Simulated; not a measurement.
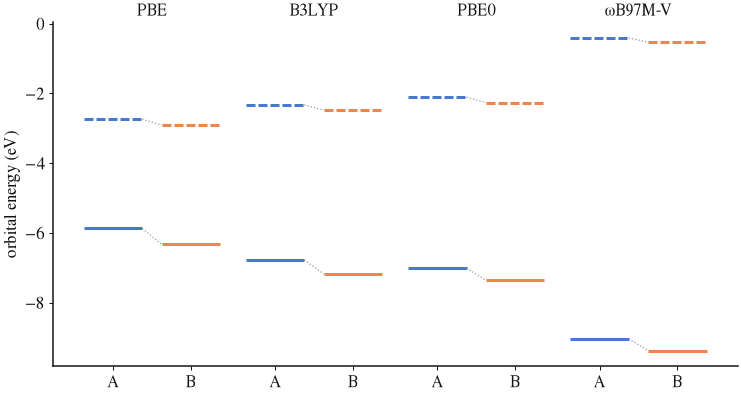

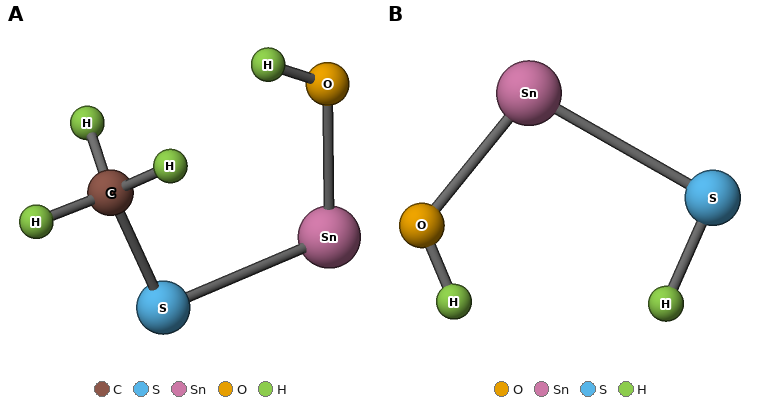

One change: A, CH₄OSSn (SMILES C[S][Sn][OH]), becomes B, SnH₂SO (SMILES [OH][Sn][SH]). CH₃ on S is replaced by H. HOMO (solid) and LUMO (dashed) computed in def2-TZVPP at PBE0-D4/def2-TZVP geometries, both minima by their frequencies, gas phase.

What does the change do to HOMO and LUMO?

PBE: the HOMO falls by 0.46 eV, the LUMO falls by 0.16 eV, and the separation goes from 3.13 to 3.42 eV. B3LYP: the HOMO falls by 0.41 eV, the LUMO falls by 0.15 eV, and the separation goes from 4.45 to 4.70 eV. PBE0: the HOMO falls by 0.34 eV, the LUMO falls by 0.15 eV, and the separation goes from 4.90 to 5.10 eV. ωB97M-V: the HOMO falls by 0.34 eV, the LUMO falls by 0.12 eV, and the separation goes from 8.63 to 8.85 eV.

Do the functionals agree on the effect?

They agree on the direction for both levels; the HOMO shift lies between −0.46 and −0.34 eV and the LUMO shift between −0.16 and −0.12 eV, while the separations themselves differ by up to 5.5 eV between functionals.

Note: core potentials past krypton; spin-orbit coupling is left out, and with Sn it can shift these values; one conformer of each flexible molecule.
